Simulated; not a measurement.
# Bridging oxygens in 80SiO₂–20Na₂O (mol %) glass

An 80SiO₂–20Na₂O (mol %) glass at 2.42 g/cm³. 120 atoms were melted at 4000 K with the pair potential of Pedone and co-workers (2006) and cooled to 300 K at 60 K/ps. After that cell and atoms were relaxed with PBE, which took the density from 2.38 to 2.42 g/cm³.

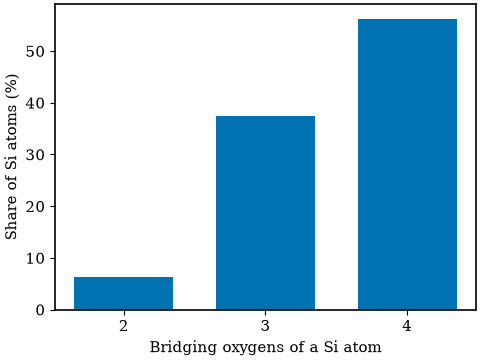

All 32 Si atoms have four oxygen neighbours. Bonds to Na aren't counted here. An oxygen bridges where it is bound to two or more Si atoms: 56 of the 72 oxygens do, 16 hang on one such atom. On average a Si atom has 3.50 bridging oxygens. The composition alone fixes this mean: with 72 oxygens for 32 fourfold Si atoms and no oxygen left over, it has to be 8 − 2 × 72/32 = 3.50. The spread about it is the melt's doing. Neighbouring units (each a Si atom with its oxygens) share one corner each, never an edge.

Values given without a source come from calculations.

Measured cost: 2.8 min on 8 threads of Arm Neoverse V2, shared host (cell relaxation, PBE, Na2Si4O9, 120 atoms, k-mesh 1×1×1, cutoff 420 eV).
